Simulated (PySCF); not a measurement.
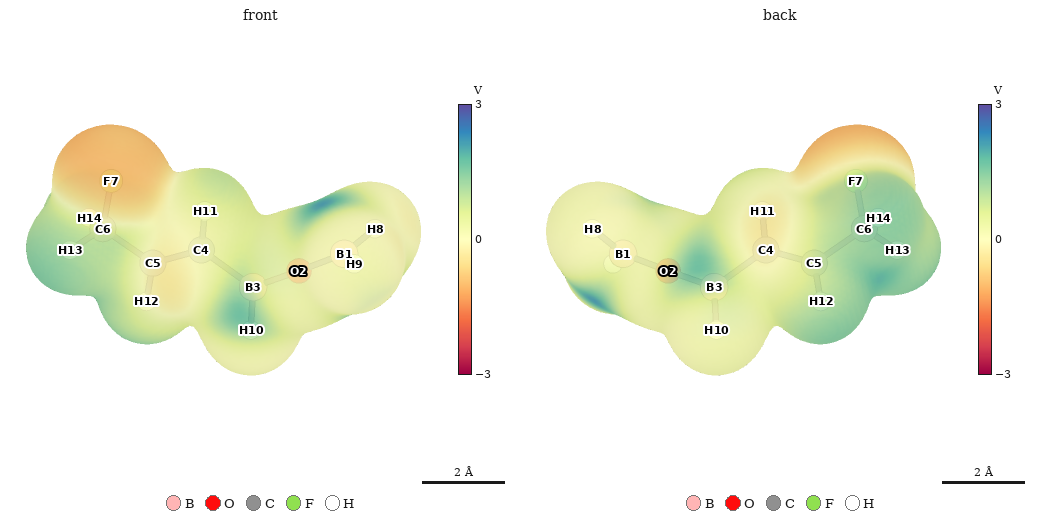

Figure 1: C3H7B2FO. The electrostatic potential painted on the density surface at 0.004 e/bohr³, seen from the front and from behind; red is negative and blue positive.

Geometry: GFN2-xTB.

Computed with CAM-B3LYP/def2-SVPD, SCF density, gas phase in PySCF.

```xyz
14

B     3.3239    0.6839    0.4110
O     2.2351   -0.0088    0.5074
B     1.1234   -0.6800    0.5989
C    -0.2476    0.0183    0.2961
C    -1.4292   -0.5889    0.3650
C    -2.7531    0.0485    0.0860
F    -2.6417    1.3804   -0.2221
H     3.9018    0.7219   -0.6179
H     3.7338    1.2616    1.3556
H     1.1613   -1.8181    0.9139
H    -0.2447    1.0656    0.0142
H    -1.5075   -1.6329    0.6383
H    -3.4122   -0.0188    0.9613
H    -3.2441   -0.4332   -0.7698
```

> Where is the surface potential most negative and most positive?

The most negative region (about −1.0 V, or −23 kcal/mol for a unit charge) lies over F7, the most positive (about +2.0 V, or +46 kcal/mol for a unit charge) over B1.

> What dipole moment does the calculation give?

Its dipole moment is 2.01 D.

Run time: the TDDFT CAM-B3LYP/def2-SVPD run behind this (14 atoms in its input) needed 62 s of wall time on one thread of Arm Neoverse N1, with a peak memory of 0.9 GiB. The host was shared, so the time is rough.
